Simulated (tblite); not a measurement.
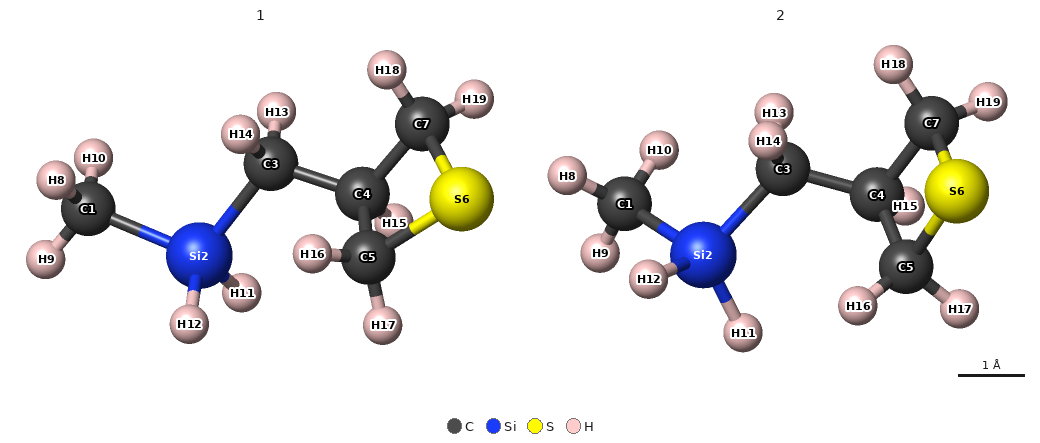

Two geometries of C5H12SSi, drawn at one scale. One is the start of a relaxation, the other its converged end. A ball-and-stick model, seen at a tilt.

Theory: GFN2-xTB geometry optimisation, gas phase in tblite. 

Q: Which geometry has the lower energy?

A: Structure 1 is the relaxed one. The largest move after the best rigid fit is that of H12, 1.34 Å. By element the largest moves are H 1.34 Å, Si 0.57 Å, C 0.48 Å, S 0.41 Å. Near-neighbour distances that change, for instance: Si2–C3 1.853 → 1.907 Å, C3–H13 1.130 → 1.093 Å, C1–H8 1.121 → 1.086 Å, C4–C5 1.500 → 1.532 Å. Among the angles between lasting bonds that change: S6–C5–H17 106.7° → 113.2°, C4–C5–H16 120.0° → 113.6°, C3–C4–C7 109.2° → 115.5°. Groups turn about Si2–C3 by about 45°, C1–Si2 by about 35°, C4–C5 by about 30°. The energy falls by 45.1 kJ/mol in 181 geometry steps. Cost: 5.5 s on 1 thread of Intel(R) Xeon(R) Processor @ 2.50GHz (shared host).
